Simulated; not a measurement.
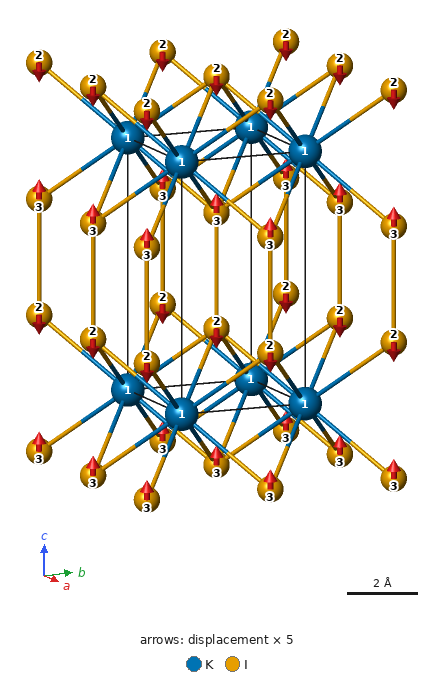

A relaxation of crystalline KI2 (a generated structure, set up in P4/mmm). The starting structure is drawn; red arrows show the displacements (the part carried along by the change of the cell is left out), 5 times their true length.

The picture is a ball-and-stick view of the cell of the calculation, seen slightly off an axis.

The calculation used DFT PBE, scalar-relativistic, plane waves, PAW.

Input
```yaml
crystal:
  lattice:
    - [3.89193384, 0.0, 0.0]
    - [0.0, 3.89193384, 0.0]
    - [0.0, 0.0, 7.43585536]
  atoms:
    - { symbol: K, position: [0.0, 0.0, 0.0] }
    - { symbol: I, position: [0.5, 0.5, 0.27000001] }
    - { symbol: I, position: [0.5, 0.5, 0.72999999] }
basis:
  ecutwfc: 420
kpoints:
  mp_grid: { grid: [12, 12, 6] }
hamiltonian:
  xc: pbe
scf:
  occupations: { method: gaussian, width: 0.1 }
output:
  forces: true
  stress: true
  eigenvalues: true
  write_density: true
  write_potential: true
  elf: true
  volumetric_format: npy
relax:
  adjacent_minimum: "off"
  f_tol: 0.01
  max_steps: 80
  cell: { stress_tol: 0.05 }
```

Run as
```bash
dft run input.yaml --threads 1 --pin off --max-ram 2560MiB --backend cpu --events-out ev --progress --plain --runs-dir out
```

Q: Describe the change and its energy.

A: Over 9 accepted moves (12 points after the start) the energy falls by 329 meV per atom. The largest force component goes from 0.16 to 0.00098 eV/Å. Pressure: 3.41 GPa at the start and 0.00 GPa at the end. The line search rejected the trial step at point 4 of the run, counted from 0. At 2 points the geometry stayed and the basis and grid were re-selected for the new cell (energy shift of 12.3 meV per atom at most each time). The largest moves relative to the cell, 0.12 Å, are those of I2 and I3. I3 goes along +c. K stays in place. Cell: a = b 3.892 → 4.716 Å (+21.2 %), c 7.436 → 6.506 Å (−12.5 %). Volume +28.5 %. Near-neighbour distances that change, for instance: I2–I3 4.015 → 3.279 Å, K1–I2 3.407 → 3.716 Å, I2–I3 (another image) 3.420 → 3.227 Å. Bond angles that change, for instance: K1–I3–K1 107.8° → 127.6°, K1–I3–I2 126.1° → 116.2°, K1–I3–K1 69.7° → 78.8°. The space group stays P4/mmm (No. 123).

Limits of the set-up: an odd number of electrons was run without spin polarisation, which fails if the electron would localise.

Timing: the PBE cell relaxation behind this (3 atoms in its input) needed 5.1 min of wall time on one thread of Arm Neoverse V1, with a peak memory of 0.62 GiB. The host was shared, and the program was a development build.
